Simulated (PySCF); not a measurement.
# Run report: GaCl, geometry relaxation

System: GaCl.
Method: PBE0-D3(BJ)/def2-TZVPD geometry optimisation, gas phase (PySCF 2.14.0).

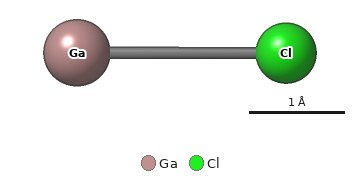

*The structure as given in the input (ball-and-stick view, seen on its broad side). Sticks mark near contacts.*

Bond lengths as drawn: Cl–Ga 2.20 Å.

### The input
```
{"job": {"xc": "PBE0", "basis": "def2-TZVPD", "d3": "d3bj", "grid": 3, "kind": "geom", "shake": 0.01}, "charge": 0, "multiplicity": 1, "parts": [{"atoms": "0-0", "charge": 1, "multiplicity": 1}, {"atoms": "1-1", "charge": -1, "multiplicity": 1}]}
Ga    -0.169246     0.090626    -0.027154
Cl    -2.026926     1.233689    -0.336104
```

The first line tells a small driver script what to run in PySCF; the rest is the geometry in Å.

Run on 1 CPU thread, shared host.

Launched with:
```bash
OMP_NUM_THREADS=1 python <driver script> task.json out
```

### The program's output
```
step   0  E = -2384.72971382  max force = 0.002780
step   1  E = -2384.72974674  max force = 0.001391
step   2  E = -2384.72975686  max force = 0.000556
step   3  E = -2384.72975877  max force = 0.000013
optimisation converged
```

### Trajectory as extended XYZ (Å, eV, eV/Å), 4 frames, from step=0 to step=3
```
2
Properties=species:S:1:pos:R:3:forces:R:3 step=0 energy=-64891.80080
Ga   -0.1693    0.0906   -0.0272    0.1430  -0.0884   0.0239
Cl   -2.0269    1.2337   -0.3361   -0.1430   0.0884  -0.0239
2
Properties=species:S:1:pos:R:3:forces:R:3 step=1 energy=-64891.80169
Ga   -0.1579    0.0840   -0.0254   -0.0716   0.0437  -0.0118
Cl   -2.0332    1.2403   -0.3378    0.0716  -0.0437   0.0118
2
Properties=species:S:1:pos:R:3:forces:R:3 step=2 energy=-64891.80197
Ga   -0.1600    0.0850   -0.0257   -0.0286   0.0172  -0.0047
Cl   -2.0312    1.2393   -0.3375    0.0286  -0.0172   0.0047
2
Properties=species:S:1:pos:R:3:forces:R:3 step=3 energy=-64891.80202
Ga   -0.1614    0.0856   -0.0258    0.0003  -0.0007   0.0001
Cl   -2.0297    1.2387   -0.3374   -0.0003   0.0007  -0.0001
```

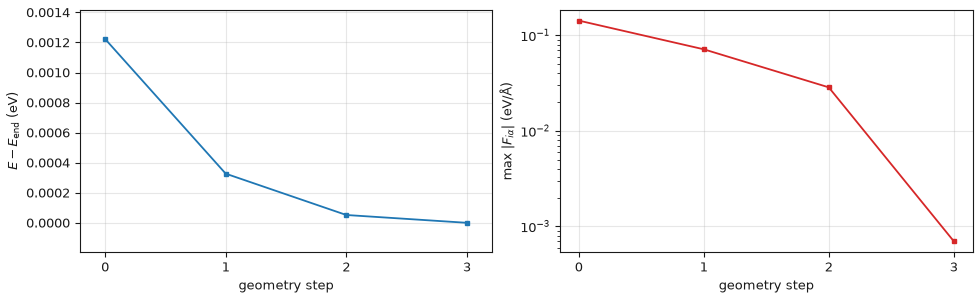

*Progress of the relaxation, step by step (steps are counted from 0).*

The largest moves after the best rigid fit, 0.007 Å, are those of Ga1 and Cl2. Largest moves by element: Cl 0.007 Å, Ga 0.007 Å. Among the contacts that change: Ga1–Cl2 2.203 → 2.218 Å. Over 3 geometry steps the energy falls by 0.001 eV. Largest force component: 0.14 eV/Å at the start, 0.0007 eV/Å at the end. (Atoms are counted from 1 in the order of the input.)

### Summary

```tsv
quantity	value
outcome	converged
total energy	−2384.729759 hartree
dipole moment	2.42 D
point group	Cinfv
wall time	16 s
peak memory	0.4 GiB
```

Hardware: one thread of Arm Neoverse N1. The machine was shared with other jobs.
